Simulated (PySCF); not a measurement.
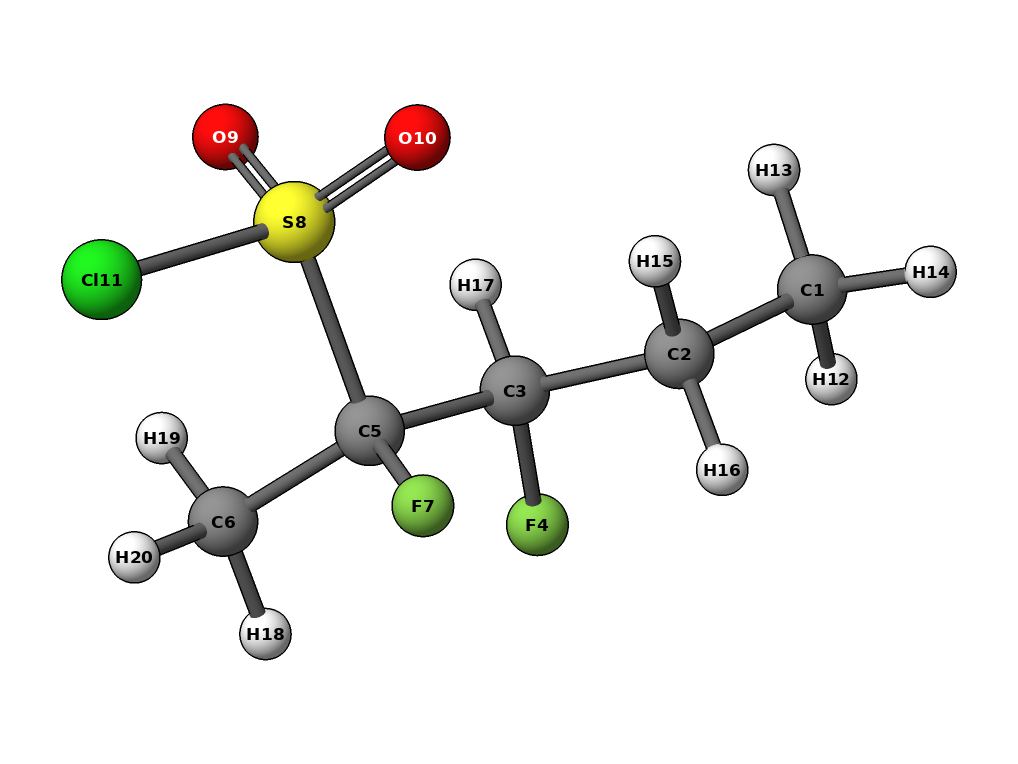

The questions are on isotropic NMR shieldings of the H atoms. The geometry was computed by an optimisation with GFN2-xTB. No frequency run is at hand to confirm it as a minimum. Properties computed with GIAO PBE0/pcSseg-1 NMR shielding, non-relativistic, gas phase (PySCF 2.14.0).

List the isotropic NMR shieldings of the H atoms.

| atom | σ (ppm) |
| --- | --- |
| H12 | 30.28 |
| H13 | 30.80 |
| H14 | 30.48 |
| H15 | 29.37 |
| H16 | 29.72 |
| H17 | 26.92 |
| H18 | 29.24 |
| H19 | 29.69 |
| H20 | 29.55 |

The PBE0/pcSseg-1 NMR shielding run behind this (20 atoms in its input) took 65 s (wall time) on one thread of Arm Neoverse V2, with a peak memory of 1.2 GiB. The host was shared with other jobs.
